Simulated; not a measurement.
A series of calculations on C3H8FN

Part 1: Relaxation

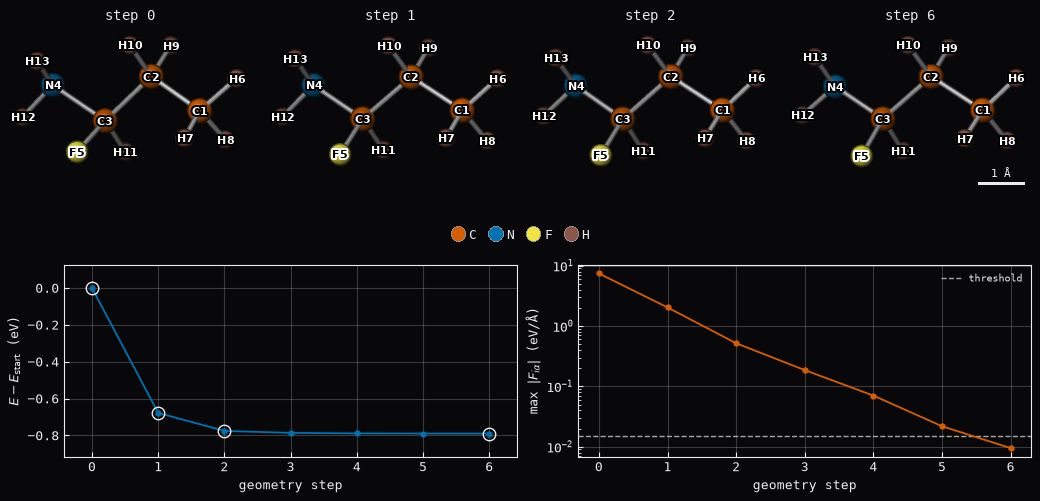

Frames of a relaxation of C$_{3}$H$_{8}$FN, marked on the history of the run. Style: ball-and-stick. Shown at a tilt.

The run was meant to prepare an end point of a later path (torsion) calculation, from a guessed geometry; whether the relaxed structure still is that end point isn't judged here.

These are results of an electronic-structure code, RKS r2SCAN-D4/def2-SVP, not measurements. Set-up: no spin polarisation; force threshold 0.015 eV/Å; at most 40 steps.

Describe the path.

Answer. After 6 geometry steps the energy has fallen by 0.790 eV. Largest force component: 7.4 eV/Å at the start, 0.0095 eV/Å at the end. The atom that moves furthest after the best rigid fit is F5 (0.15 Å). By element the largest moves are F 0.15 Å, H 0.10 Å, C 0.07 Å, N 0.06 Å. Some distances before and after: C3–N4 1.523 → 1.411 Å, N4–H13 0.923 → 1.020 Å, C1–C2 1.463 → 1.522 Å, C1–H6 1.158 → 1.100 Å. Bond angles that change, for instance: N4–C3–F5 102.5° → 112.1°, C3–N4–H12 104.8° → 111.4°, F5–C3–H11 110.8° → 104.9°. From step 0 to 1: F5 moves most (0.10 Å), energy −0.678 eV. From step 1 to 2: N4 moves most (0.06 Å), energy −0.098 eV. From step 2 to 6: H13 moves most (0.03 Å), energy −0.014 eV.

| step | E − E(0), eV | largest force component, eV/Å |
| --- | --- | --- |
| 0 | 0.0000 | 7.4456 |
| 1 | -0.6776 | 2.0350 |
| 2 | -0.7754 | 0.5192 |
| 3 | -0.7860 | 0.1861 |
| 4 | -0.7889 | 0.0703 |
| 5 | -0.7896 | 0.0218 |
| 6 | -0.7897 | 0.0095 |

Part 2: Relaxation

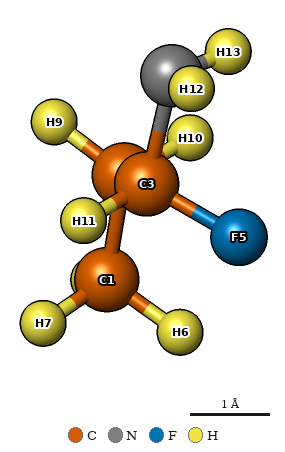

Starting structure of C₃H₈FN. Style: ball-and-stick. Shown from a free direction.

The run was meant to prepare an end point of a later path (torsion) calculation, from a guessed geometry; whether the relaxed structure still is that end point isn't judged here.

Computed with an electronic-structure code, RKS r2SCAN-D4/def2-SVP.

Input file:
```yaml
crystal:
  periodic: [false, false, false]
  atoms:
    - { symbol: C, position_ang: [-0.9824, 1.1999, -0.654] }
    - { symbol: C, position_ang: [-0.0504, 0.6256, 0.3168] }
    - { symbol: C, position_ang: [1.29366, 1.32002, 0.19178] }
    - { symbol: "N", position_ang: [2.23751, 0.78638, 1.26126] }
    - { symbol: F, position_ang: [1.16329, 2.64258, 0.54184] }
    - { symbol: H, position_ang: [-1.1541, 2.3285, -0.4606] }
    - { symbol: H, position_ang: [-0.6506, 1.1394, -1.6923] }
    - { symbol: H, position_ang: [-1.9748, 0.7854, -0.5943] }
    - { symbol: H, position_ang: [0.05364, -0.49687, 0.16803] }
    - { symbol: H, position_ang: [-0.47, 0.74395, 1.32902] }
    - { symbol: H, position_ang: [1.71888, 1.22556, -0.79269] }
    - { symbol: H, position_ang: [3.07364, 1.34121, 1.16624] }
    - { symbol: H, position_ang: [1.8191, 0.9447, 2.06841] }
basis:
  gaussian: { orbitals: def2-SVP }
hamiltonian:
  xc: r2scan
  dispersion: d4
relax:
  f_tol: 0.015
  max_steps: 40
```

Run as
```bash
dft run input.yaml --threads 2 --pin off --max-ram 3072MiB --backend cpu --events-out ev --progress --plain --runs-dir out
```

Predict the outcome.

The energy falls by 18.1 kcal/mol in 6 geometry steps. Largest force component: 7.5 eV/Å at the start, 0.0057 eV/Å at the end. The atom that moves furthest after the best rigid fit is F5 (0.13 Å). Largest moves by element: F 0.13 Å, H 0.12 Å, C 0.07 Å, N 0.06 Å. Near-neighbour distances that change, for instance: C3–N4 1.523 → 1.411 Å, N4–H13 0.923 → 1.020 Å, C1–C2 1.463 → 1.522 Å, C1–H6 1.158 → 1.100 Å. Bond angles that change, for instance: N4–C3–F5 102.5° → 112.1°, C3–N4–H12 104.8° → 111.4°, F5–C3–H11 110.8° → 104.9°. The run took 30 s on 2 threads of Arm Neoverse V1, with other jobs on the host, peak memory 0.16 GiB.

Final geometry:

```xyz
13

C    -1.0390    1.2357   -0.6754
C    -0.0422    0.6539    0.3167
C     1.3171    1.3238    0.2622
N     2.2141    0.7845    1.2090
F     1.1082    2.7167    0.4570
H    -1.1770    2.3120   -0.4961
H    -0.6872    1.1105   -1.7128
H    -2.0187    0.7417   -0.5928
H     0.1079   -0.4249    0.1451
H    -0.4252    0.7602    1.3488
H     1.7616    1.2422   -0.7472
H     3.1153    1.2582    1.1799
H     1.8424    0.8718    2.1549
```

After the run, drawn alike:

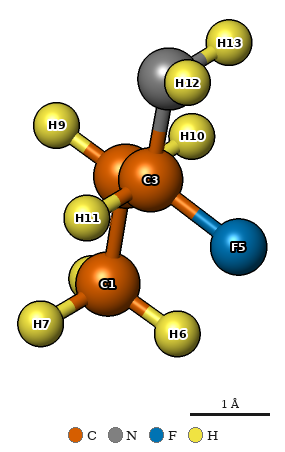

Part 3: Path

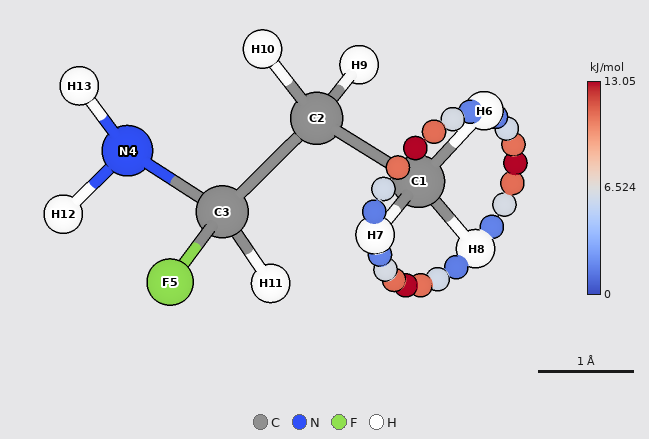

NEB run on C₃H₈FN. Images are numbered from 0 (start) to 8 (end). The start is drawn whole; smaller spheres mark the moving atoms (H) in the later images, joined by lines and coloured by the energy of the image relative to the start. A ball-and-stick model, seen at a tilt.

These are results of RKS r2SCAN-D4/def2-SVP, not measurements. Settings: 7 movable images; climbing image; force threshold 0.05 eV/Å; iteration limit 49; starting path through a guess of the saddle point.

Q: What moves, how far, and at what cost in energy?

A: The motion is a rotation about the C1–C2 bond by about 120°. No bond forms or breaks between the ends. The two ends have the same energy, and the highest point, image 4, lies 13.0 kJ/mol above the start. The band converged in 6 iterations, with a climbing image at the top. At the top, the vibrational analysis gives one imaginary mode (244i cm⁻¹), as a transition state must have.
